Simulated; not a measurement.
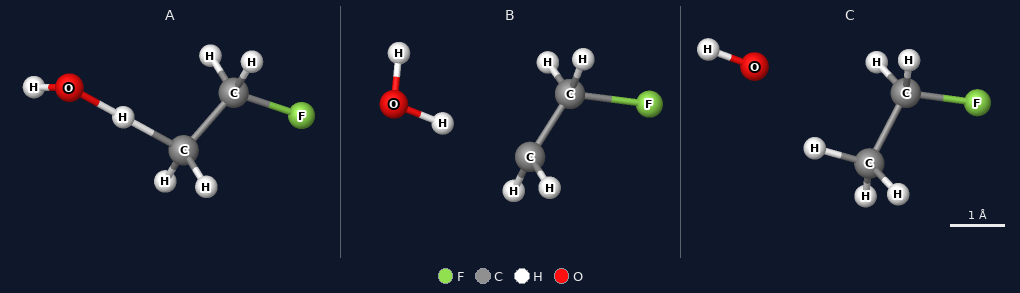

Three geometries of C₂H₆FO (charge −1): a saddle point and the two minima that it joins, in shuffled order. Style: ball-and-stick. Shown at a tilt. Sticks join atoms that are closer than about 1.2 times the sum of their covalent radii (a little more with hydrogen).

Stationary points at PBE0-D4/def2-TZVPD, single-point energies with wB97X-V, BLYP-D4, RPA@PBE, r2SCAN-D4 (def2-TZVPPD where no basis is named). The energies are electronic, without zero-point or thermal terms, and both ends are the minima reached downhill from the saddle, with any fragments still in contact.

> Identify the saddle point and describe the reaction.

Frame A is the saddle point. Counted by bonded pieces, C holds C₂H₅F + OH and B holds C₂H₄F + H₂O. From C over the saddle to B, a bond forms: H–O (1.92 → 1.26 → 1.03 Å). A bond breaks: C–H (1.11 → 1.39 → 1.84 Å). The saddle has one imaginary mode, 964i cm⁻¹. With wB97X-V the barrier is 7.1 kcal/mol from C and 1.9 kcal/mol from B, and B lies 5.2 kcal/mol above C.

| level | barrier from C (kcal/mol) | barrier from B (kcal/mol) | B less C (kcal/mol) |
| --- | --- | --- | --- |
| wB97X-V | 7.1 | 1.9 | 5.2 |
| BLYP-D4 | 3.6 | 3.6 | 0.0 |
| RPA@PBE | 8.0 | 2.9 | 5.2 |
| r2SCAN-D4 | 2.9 | 2.2 | 0.7 |

Cost: 15 timed runs behind this (inputs of 10 atoms) took 3.2 s to 2.7 min of wall time each (median 10 s), on 4 threads of Arm Neoverse N1. For example: BLYP-D4/def2-TZVPPD (3 runs), 3.2 to 3.3 s each; PBE0-D4/def2-TZVPD vibrational analysis (3 runs), 2.6 to 2.7 min each. This isn't a like-for-like benchmark. The hosts were shared, so the times are rough. The program was a development build.
